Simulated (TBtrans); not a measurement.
# What passes: In chain with one C atom in line

The transmission of an In chain with one C atom in line, at zero bias (PBE in SIESTA and TBtrans, DZP basis). The grey steps count the channels that the perfect lead has open at each energy, the most that could pass. The atoms stand where they were built, without relaxation. Spin–orbit coupling is left out. Both spins are treated alike.

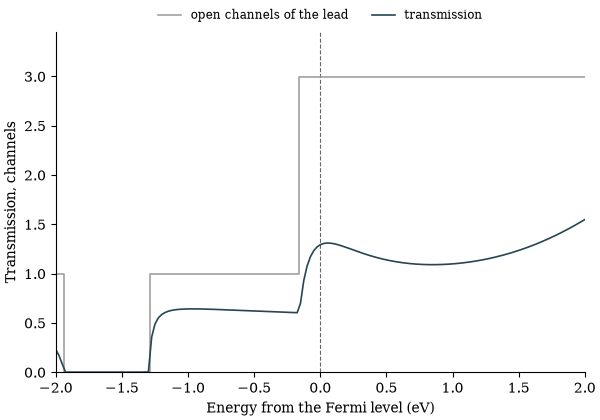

At the Fermi level the lead offers three channels for each spin, of which 1.29 get through. That makes a conductance of 1.29 G₀ (G₀ = 2e²/h) at low temperature; averaged over the energies that count at 300 K it is 1.27 G₀. The leads are straight, evenly spaced chains, which a free chain of such atoms needn't be.

Values given without a source come from calculations.

Run time: 2.1 s on 2 MPI ranks of Arm Neoverse V2, shared host (TBtrans, transmission, PBE, In10C, 11 atoms, k-mesh 1×1×2, basis DZP, transverse mesh 1×1). The earlier runs whose files it reads are not counted.
